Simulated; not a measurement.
# Y/SnS2/Y: the effect of an inserted layer, part 3 of 6

The clean Y/SnS2/Y junction against two with a changed interface. Both electrodes are Y hcp(0001); the barrier is SnS2 1T layers (two layers in the relaxed core). In the first transport cell, after relaxation, the nearest pair of electrode and barrier is Y–S at 2.57 Å, along the normal, at the lower face and Y–S at 2.57 Å, along the normal, at the upper one. Added layers are forced onto the same net, whatever their own spacing. All share a net of side 3.68 Å, which strains the lower electrode by +0.5 % and the barrier by +0.0 %, against typed lattice constants near PBE's. The first steps treat the bulk electrodes alone.

PBE+D3(BJ) DFT, plane waves, PAW files (the session's first sound run).

So far. Step 3 (Relaxing the interfaces, 14 atoms): The largest force component on a free atom ends at 0.0099 eV/Å. At one or more of this run's solves the program warned of density in the dipole ramp over its bound, where dipole, forces and levels can be off.

### 4. T(E) of the junction, inserted clean, atomic planes in the barrier 6

This step: PBE DFT, plane waves, PAW files; ballistic transmission by layer matching between semi-infinite leads.

System of this step: Y/SnS2/Y. The cell holds 28 atoms: 22 Y, 4 S and 2 Sn. Cell: a = 3.680 Å, b = 3.680 Å, c = 83.807 Å, α = 90.0°, β = 90.0°, γ = 120.0°. Regions: left electrode, 11 atoms (11 Y); barrier, 6 atoms (4 S and 2 Sn); right electrode, 11 atoms (11 Y). Vacuum lies along c.

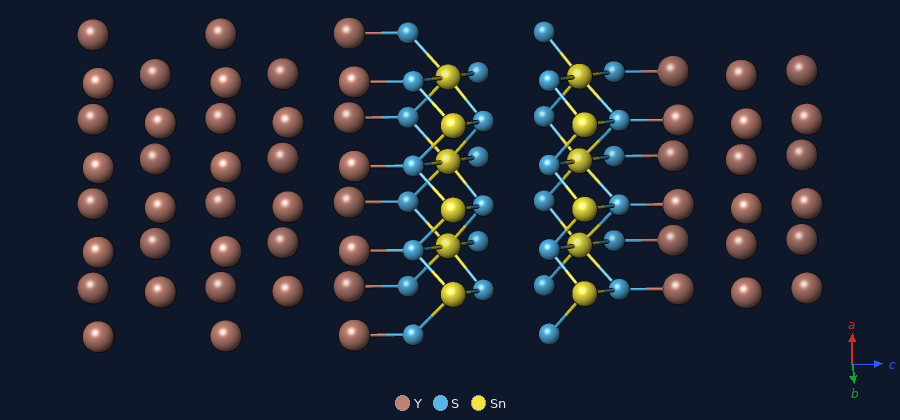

The cell of this step (yttrium pink, sulfur blue, tin yellow). Drawn is a stretch of 31 Å of the 70 Å that the atoms span along c, seen along the normal of the ac plane, with neighbouring cells across it.

The relaxed core is set between ideal electrode layers (this cell holds 6 atomic planes between the electrodes; where that differs from the relaxed slab, whole periods were copied in or cut out without a new relaxation), which the solver continues as semi-infinite leads. A wide energy window on a coarse mesh (12×12) shows where the Fermi level lies against the barrier's bands; the projected density of states shows how far the metals' states reach in.

Contents of input.yaml:

```yaml
crystal:
  lattice:
    - [3.68, 0.0, 0.0]
    - [-1.84, 3.1869734859, 0.0]
    - [0.0, 0.0, 83.8067918871]
  atoms:
    - { symbol: "Y", position: [0.0, 0.0, 0.0835254499] }
    - { symbol: "Y", position: [0.33333333, 0.66666667, 0.1166727944] }
    - { symbol: "Y", position: [0.0, 0.0, 0.1498201389] }
    - { symbol: "Y", position: [0.33333333, 0.66666667, 0.1829674834] }
    - { symbol: "Y", position: [0.0, 0.0, 0.2161148279] }
    - { symbol: "Y", position: [0.33333333, 0.66666667, 0.2492621725] }
    - { symbol: "Y", position: [0.0, 0.0, 0.282409517] }
    - { symbol: "Y", position: [0.33333333, 0.66666667, 0.3155568615] }
    - { symbol: "Y", position: [0.0, 0.0, 0.348704206] }
    - { symbol: "Y", position: [0.33333333, 0.66666667, 0.3818515505] }
    - { symbol: "Y", position: [0.0, 0.0, 0.4153917222] }
    - { symbol: S, position: [0.0, 0.0, 0.4460522995] }
    - { symbol: Sn, position: [0.66666667, 0.33333333, 0.4658432412] }
    - { symbol: S, position: [0.33333333, 0.66666667, 0.4832811072] }
    - { symbol: S, position: [0.0, 0.0, 0.516671631] }
    - { symbol: Sn, position: [0.66666667, 0.33333333, 0.5341125635] }
    - { symbol: S, position: [0.33333333, 0.66666667, 0.5538588086] }
    - { symbol: "Y", position: [0.33333333, 0.66666667, 0.5845773805] }
    - { symbol: "Y", position: [0.66666667, 0.33333333, 0.6181484495] }
    - { symbol: "Y", position: [0.33333333, 0.66666667, 0.651295794] }
    - { symbol: "Y", position: [0.66666667, 0.33333333, 0.6844431385] }
    - { symbol: "Y", position: [0.33333333, 0.66666667, 0.717590483] }
    - { symbol: "Y", position: [0.66666667, 0.33333333, 0.7507378275] }
    - { symbol: "Y", position: [0.33333333, 0.66666667, 0.7838851721] }
    - { symbol: "Y", position: [0.66666667, 0.33333333, 0.8170325166] }
    - { symbol: "Y", position: [0.33333333, 0.66666667, 0.8501798611] }
    - { symbol: "Y", position: [0.66666667, 0.33333333, 0.8833272056] }
    - { symbol: "Y", position: [0.33333333, 0.66666667, 0.9164745501] }
kpoints:
  mp_grid: { grid: [8, 8, 1] }
scf:
  occupations: { method: fermi_dirac, width: 0.1 }
  max_iter: 150
hamiltonian:
  xc: pbe
output:
  transmission:
    kmesh: [12, 12]
    e_range: [-3, 3]
    de: 0.1
    leads: [[4, 6], [22, 24]]
  dos: { projected: true, e_range: [-6, 5], de: 0.05 }
  write_potential: true
  write_density: true
  volumetric_format: npy
```

Started as:

```
> dft run input.yaml --threads 4 --pin off --max-ram 10240MiB --backend cpu --events-out ev --progress --plain --runs-dir out
```

Numbers of over 12 decimals in the logs are rounded to 6 here.

What it wrote:

```text
[...]
Crystal: 28 atoms, lattice volume = 982.891 Å³
Basis set: ecut = 420 eV, 19217 PW (Γ)
Bands: 177, of which v1, the nominal top of the filled ones, is band 147 counted from 1 (146 counted from 0)
Symmetry: 6 space group operations
[...]
k-points: 10 of 64 (time reversal used)
[...]
SCF iter   1: F=—  HF=-100330.727380 eV  |F-HF|=—  |Δ(HF+E_count)|=         —  Δρ=9.14e-3  dr2=4.18e2  ethr=1.77e-3  ⟨swp⟩=10.2  Hψ=7610  notcnv=0
[...]
SCF iter  10: F=-100329.582408 eV  HF=-100329.582408 eV  |F-HF|=5.07e-8  |Δ(HF+E_count)|=   1.83e-8  Δρ=9.83e-7  dr2=6.56e-8  ethr=3.40e-11  ⟨swp⟩=15.2  Hψ=5844  notcnv=0
SCF 1 converged in 10 iterations: F = -100329.582408 eV  dr2 = 6.56e-8
[...]
transmission: 156 of 1558 steps passed
transmission: 312 of 1558 steps passed
[...]
transmission: 1558 of 1558 steps passed
WARN: The output density's exchange-correlation potential varies sharply where the density is thin. Do not read a vacuum level from v_tot or v_xc, or from such a field of the output density. On a cell that repeats whose density bears no net charge and no dipole along the vacuum's axis use v_es (v_loc + v_h of the components); under efield.dipole_correction with no amplitude use v_es + v_field, which holds any externa [...]
SCF converged after 10 iterations
Free energy (F): -100329.582408 eV
[...]
Internal energy: -100328.123191 eV  (E = F + TS)
E sigma→0 (E₀):  -100328.852799 eV
Entropy (-TS):   -1.459217 eV (-52.115 meV/atom)
Fermi energy:    7.579260 eV
[...]
--- Band table (eV; the first three rows and the last of 10) ---
  k-point 0: bands = [... 143 lower, 8.5633, 8.5705, 8.5997, 8.6032, 8.6825, 8.7010, 8.7085, 8.8439, ... 26 higher]
  k-point 1: bands = [... 143 lower, 8.1881, 8.2797, 8.2828, 8.3082, 8.3412, 8.4571, 8.5489, 8.5768, ... 26 higher]
  k-point 2: bands = [... 143 lower, 7.6010, 7.6642, 7.6963, 7.8159, 7.8656, 7.9201, 7.9226, 7.9515, ... 26 higher]
  k-point 9: bands = [... 143 lower, 7.1333, 7.2584, 7.2705, 7.3077, 7.3124, 7.3809, 7.4612, 7.4636, ... 26 higher]
--- Transmission ---
  basis      : 109 plane waves across, 82 finite elements along
  points     : 19, standing for a mesh of 12 x 12
  energies   : 61 from -3.000000 to 3.000000 eV about the Fermi level, 0.100000 eV apart; the leads are filled to 0.000000 eV, and channels, transmission and decay are at 0.000000 eV
  crystal 0  : Y2, at the sites [4, 6], period 5.5559 Å, over 27.78 Å; its Hamiltonian steps by up to 76.4 meV: too much for a lead, lay more layers or, if its atoms are ordered, name the step of that order
    offset         : up to 0.0000 Å between an atom of the period and one for which it stands
    channels       : 1.541667e0 a spin
    conductance    : none, the energies end too early or step too widely for 300 K: set another output.transmission.e_range or a lower de, or, where they end at an eighth of basis.ecutwfc, a higher one
    slowest decay  : 0.1571 /Å at (0.1667, 0.0000)
[...]
channels       : 1.541667e0 a spin
[...]
slowest decay  : 0.1572 /Å at (0.1667, 0.0000)
  junction   : crystal 0 to crystal 1, 20.20 to 59.45 Å
    transmission   : 2.666737e-1 a spin
[...]
```

Wall time 3.5 min (4 threads of Arm Neoverse V2, shared host); peak memory 4.1 GiB; 11 min of CPU time.

Reading the cycles: dr2 is the Hartree energy of the density residual (eV), the measure of convergence; HF is the Harris–Foulkes estimate of the energy, which meets the free energy F at convergence.

This step gave:

- free energy: -100329.5824 eV
- Fermi energy: 7.579 eV
- level to which the leads are filled: 0 eV from the Fermi level
- transmission at the Fermi level (a spin, zone mean): 0.2667
- channels of the lower lead: 1.542
- channels of the upper lead: 1.542
- potential step in the lower lead: 76.4 meV
- potential step in the upper lead: 15.2 meV

One spin. Table of transmission, zone mean by energy, zero at the Fermi level:

| energy (eV) | transmission, zone mean |
| --- | --- |
| -3.0000 | 0.147 |
| -2.8000 | 0.106 |
| -2.5000 | 0.169 |
| -2.3000 | 0.169 |
| -2.1000 | 0.236 |
| -2.0000 | 0.147 |
| -1.9000 | 0.186 |
| -1.8000 | 0.0934 |
| -1.5000 | 0.00259 |
| -1.3000 | 0.00265 |
| -1.0000 | 8.5e-4 |
| -0.8000 | 3.8e-4 |
| -0.5000 | 0.124 |
| -0.3000 | 0.223 |
| 0.0000 | 0.267 |
| 0.2000 | 0.143 |
| 0.5000 | 0.0416 |
| 0.7000 | 0.0233 |
| 1.0000 | 0.0389 |
| 1.2000 | 0.0999 |
| 1.5000 | 0.103 |
| 1.7000 | 0.0410 |
| 1.9000 | 0.133 |
| 2.0000 | 0.0369 |
| 2.2000 | 0.00877 |
| 2.5000 | 0.00530 |
| 2.7000 | 0.00637 |
| 3.0000 | 0.0334 |

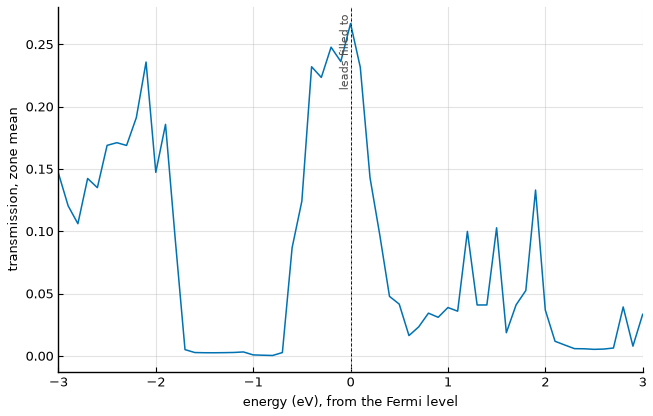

Transmission, zone mean against energy.

One spin. The open channels, zone mean by energy, zero at the Fermi level:

| energy (eV) | lower lead | upper lead |
| --- | --- | --- |
| -3.0000 | 0.382 | 0.382 |
| -2.8000 | 0.382 | 0.382 |
| -2.5000 | 0.424 | 0.424 |
| -2.3000 | 0.507 | 0.507 |
| -2.0000 | 0.632 | 0.632 |
| -1.8000 | 0.674 | 0.674 |
| -1.5000 | 0.812 | 0.812 |
| -1.3000 | 0.771 | 0.771 |
| -1.0000 | 0.625 | 0.625 |
| -0.8000 | 0.417 | 0.417 |
| -0.5000 | 0.646 | 0.646 |
| -0.3000 | 1.02 | 1.02 |
| 0.0000 | 1.54 | 1.54 |
| 0.2000 | 1.21 | 1.29 |
| 0.5000 | 0.611 | 0.611 |
| 0.7000 | 0.528 | 0.528 |
| 1.0000 | 0.875 | 0.875 |
| 1.2000 | 1.13 | 1.13 |
| 1.5000 | 1.31 | 1.31 |
| 1.7000 | 1.16 | 1.16 |
| 2.0000 | 1.10 | 1.10 |
| 2.2000 | 1.06 | 1.06 |
| 2.5000 | 1.05 | 1.05 |
| 2.7000 | 1.13 | 1.13 |
| 3.0000 | 1.01 | 1.01 |

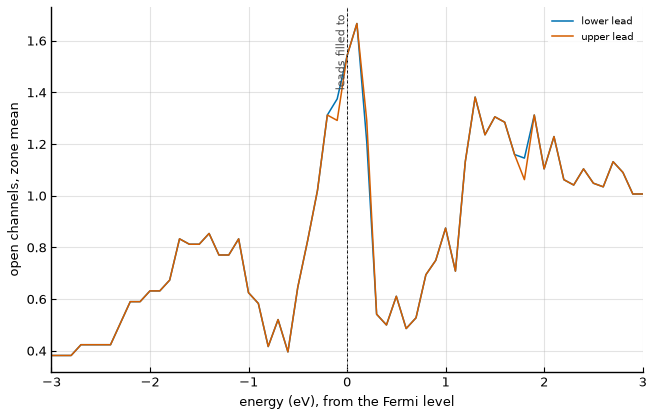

Open channels, zone mean against energy.

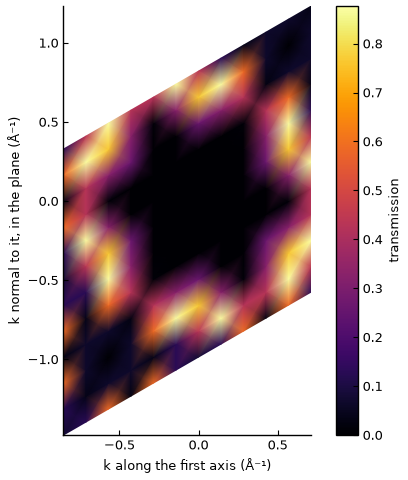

Transmission over k1 and k2. At 0.0000 eV from the Fermi level.

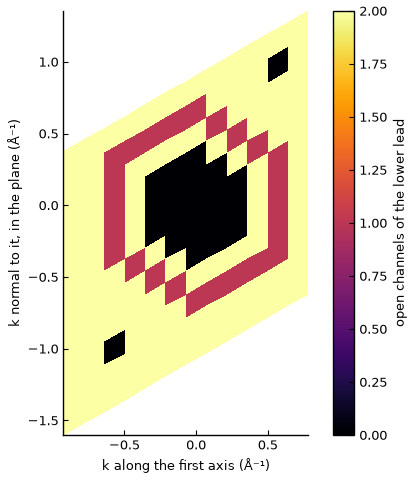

Open channels of the lower lead over k1 and k2. At 0.0000 eV from the Fermi level.

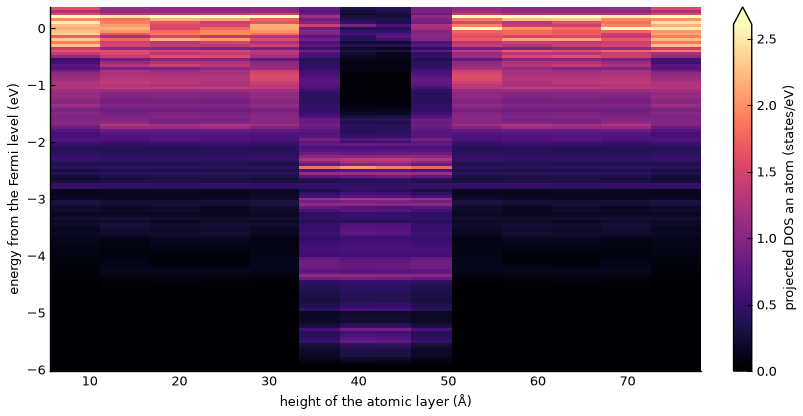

Projected DOS an atom over height of the atomic layer and energy from the Fermi level. Layers: Y Y Y Y Y Y Y Y Y Y Y S Sn S S Sn S Y Y Y Y Y Y Y Y Y Y Y; projections on atoms miss part of the total, and the computed bands can run out at the top of the range; a column is the mean of 2 neighbouring layers, the last of those left over.

At the Fermi level the transmission is 0.27, as a zone mean for one spin on this coarse mesh. At the Fermi level the layers of this cell's barrier hold from 0.26 to 0.42 states an eV and atom: none is empty there, through tails of the electrodes' states or through bands of its own. In the worse lead the potential repeats within 76 meV, which the program flags as too much for a lead, so G carries that doubt.

### 5. Conductance on a fine mesh, inserted clean, atomic planes in the barrier 6

The conductance needs T(E) within ten thermal energies of the Fermi level, on steps under 1.5 kT, and a finer mesh (30×30), since the current can rest on few wavevectors.

input.yaml, as its differences from that of step 4:

```diff
@@ -43,9 +43,5 @@
   transmission:
-    kmesh: [12, 12]
-    e_range: [-3, 3]
-    de: 0.1
+    kmesh: [30, 30]
+    e_range: [-0.26, 0.27]
+    de: 0.0375
     leads: [[4, 6], [22, 24]]
-  dos: { projected: true, e_range: [-6, 5], de: 0.05 }
-  write_potential: true
-  write_density: true
-  volumetric_format: npy
```

What it wrote:

```text
[...]
Crystal: 28 atoms, lattice volume = 982.891 Å³
Basis set: ecut = 420 eV, 19217 PW (Γ)
Bands: 177, of which v1, the nominal top of the filled ones, is band 147 counted from 1 (146 counted from 0)
Symmetry: 6 space group operations
[...]
k-points: 10 of 64 (time reversal used)
[...]
SCF iter   1: F=—  HF=-100330.727380 eV  |F-HF|=—  |Δ(HF+E_count)|=         —  Δρ=9.14e-3  dr2=4.18e2  ethr=1.77e-3  ⟨swp⟩=10.2  Hψ=7610  notcnv=0
[...]
SCF iter  10: F=-100329.582408 eV  HF=-100329.582408 eV  |F-HF|=5.07e-8  |Δ(HF+E_count)|=   1.83e-8  Δρ=9.83e-7  dr2=6.56e-8  ethr=3.40e-11  ⟨swp⟩=15.2  Hψ=5844  notcnv=0
SCF 1 converged in 10 iterations: F = -100329.582408 eV  dr2 = 6.56e-8
[...]
transmission: 702 of 6916 steps passed
transmission: 1386 of 6916 steps passed
[...]
transmission: 6916 of 6916 steps passed
SCF converged after 10 iterations
Free energy (F): -100329.582408 eV
[...]
Internal energy: -100328.123191 eV  (E = F + TS)
E sigma→0 (E₀):  -100328.852799 eV
Entropy (-TS):   -1.459217 eV (-52.115 meV/atom)
Fermi energy:    7.579260 eV
[...]
--- Band table (eV; the first three rows and the last of 10) ---
  k-point 0: bands = [... 143 lower, 8.5633, 8.5705, 8.5997, 8.6032, 8.6825, 8.7010, 8.7085, 8.8439, ... 26 higher]
  k-point 1: bands = [... 143 lower, 8.1881, 8.2797, 8.2828, 8.3082, 8.3412, 8.4571, 8.5489, 8.5768, ... 26 higher]
  k-point 2: bands = [... 143 lower, 7.6010, 7.6642, 7.6963, 7.8159, 7.8656, 7.9201, 7.9226, 7.9515, ... 26 higher]
  k-point 9: bands = [... 143 lower, 7.1333, 7.2584, 7.2705, 7.3077, 7.3124, 7.3809, 7.4612, 7.4636, ... 26 higher]
--- Transmission ---
  basis      : 109 plane waves across, 76 finite elements along
  points     : 91, standing for a mesh of 30 x 30
  filling    : by the input's occupations and mesh, since the crystals that have channels conduct as metals do. If one of these is a semiconductor, that mesh has misplaced its level
[...]
filled         : 4.6 meV under the level at which it is neutral
    channels       : 1.513333e0 a spin
    conductance    : 9.8781e14 S/m² at 300 K; may be off by some 0.0 % by where its bands' edges are placed, 2.4 % from the k-mesh, 0.2 % from the distance to neutral
    slowest decay  : 0.0431 /Å at (0.1667, 0.0667)
[...]
filled         : 5.1 meV under the level at which it is neutral
    channels       : 1.513333e0 a spin
[...]
slowest decay  : 0.0436 /Å at (0.1667, 0.0667)
  junction   : crystal 0 to crystal 1, 20.20 to 59.45 Å
    transmission   : 2.971075e-1 a spin
    conductance    : 1.9423e14 S/m² at 300 K (2.0378e14 on every other point, 1.9436e14 on every other energy)
    error estimate : 0.1 % from the energy spacing and 0.2 % from band edges of the leads and from resonances (wavevectors taken as independent; lower de), 5.4 % from the k-mesh, 56.1 % from the steps of its leads' Hamiltonians or their offsets (lay more layers), 0.2 % from the distance to neutral
    resistance     : 4.1361e-3 Ω µm² beyond half of each lead's own
```

Elapsed: 9.3 min, on 4 threads; peak memory 3.8 GiB.

This step gave:

```yaml
transmission_at_the_fermi_level_a_spin_zone_mean: 0.2971
channels_of_the_lower_lead: 1.513
channels_of_the_upper_lead: 1.513
ballistic_conductance_of_the_lower_lead: 9.88e14 S/m²
ballistic_conductance_of_the_upper_lead: 9.87e14 S/m²
junction_conductance: 1.94e14 S/m²
error_estimates_by_source_in_the_log_s_order: 0.1, 0.2, 5.4, 56.1, 0.2 %
resistance_area_product_beyond_the_leads: 0.004136 Ω um²
```

One spin. Transmission, zone mean against energy, zero at the Fermi level:

| energy (eV) | transmission, zone mean |
| --- | --- |
| -0.260 | 0.202 |
| -0.223 | 0.224 |
| -0.185 | 0.242 |
| -0.147 | 0.258 |
| -0.110 | 0.285 |
| -0.072 | 0.298 |
| -0.035 | 0.303 |
| 0.003 | 0.297 |
| 0.040 | 0.290 |
| 0.077 | 0.286 |
| 0.115 | 0.241 |
| 0.152 | 0.193 |
| 0.190 | 0.164 |
| 0.228 | 0.145 |
| 0.265 | 0.111 |

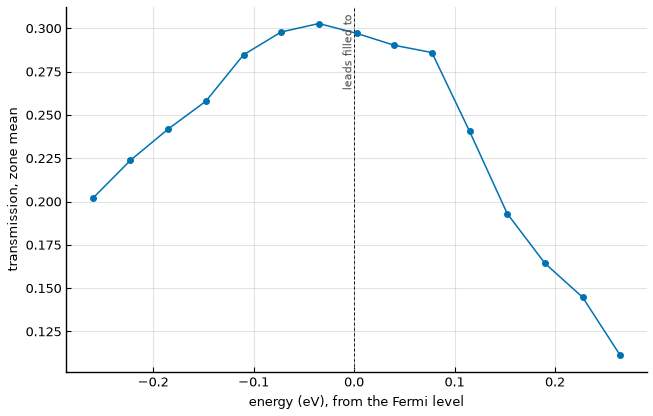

Transmission, zone mean, plotted against energy.

One spin. Open channels, zone mean against energy, zero at the Fermi level:

| energy (eV) | lower lead | upper lead |
| --- | --- | --- |
| -0.260 | 1.11 | 1.11 |
| -0.223 | 1.23 | 1.23 |
| -0.185 | 1.28 | 1.26 |
| -0.147 | 1.29 | 1.29 |
| -0.110 | 1.35 | 1.35 |
| -0.072 | 1.43 | 1.43 |
| -0.035 | 1.45 | 1.45 |
| 0.003 | 1.51 | 1.51 |
| 0.040 | 1.5 | 1.5 |
| 0.077 | 1.55 | 1.55 |
| 0.115 | 1.57 | 1.57 |
| 0.152 | 1.57 | 1.56 |
| 0.190 | 1.49 | 1.51 |
| 0.228 | 1.29 | 1.32 |
| 0.265 | 0.827 | 0.827 |

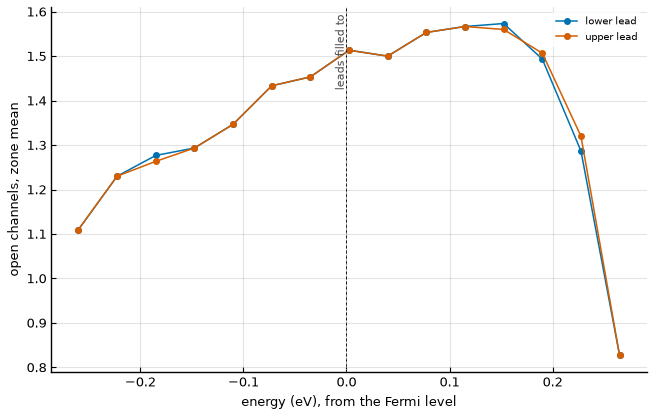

Open channels, zone mean, plotted against energy.

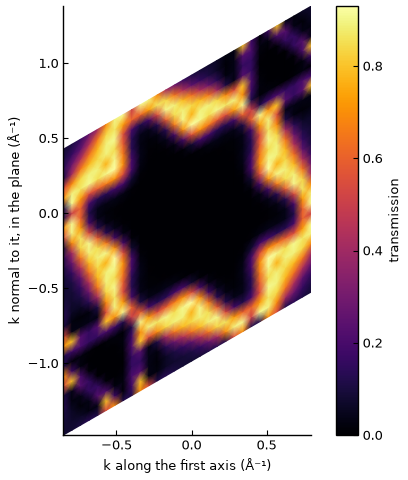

Transmission over k1 and k2. At 0.0025 eV from the Fermi level.

G = 1.9e14 S/m² (1/G = 0.00515 Ω µm²). The largest error estimate is 56 %, from the leads' potential steps. In the worse lead the potential repeats within 76 meV, which the program flags as too much for a lead, so G carries that doubt. By hand, Landauer's formula with T at one energy: G = (e²/h) ΣT / A = 3.874e-5 S × 0.594 / 11.73 Å² = 2.0e14 S/m², with T summed over both spins. The printed value averages T over the Fermi window and is 0.99 times this.

(Part 3 of 6 ends here.)

[Logs are printed without paths, hosts, clocks, repeated set-up lines and the standing remarks that a program may print on its own settings, such as how far it seeks lower states.]

[Hosts, paths, dates, database ids (printed as entryN), source tags and the programs' standing remarks are cut or masked in the printed files.]
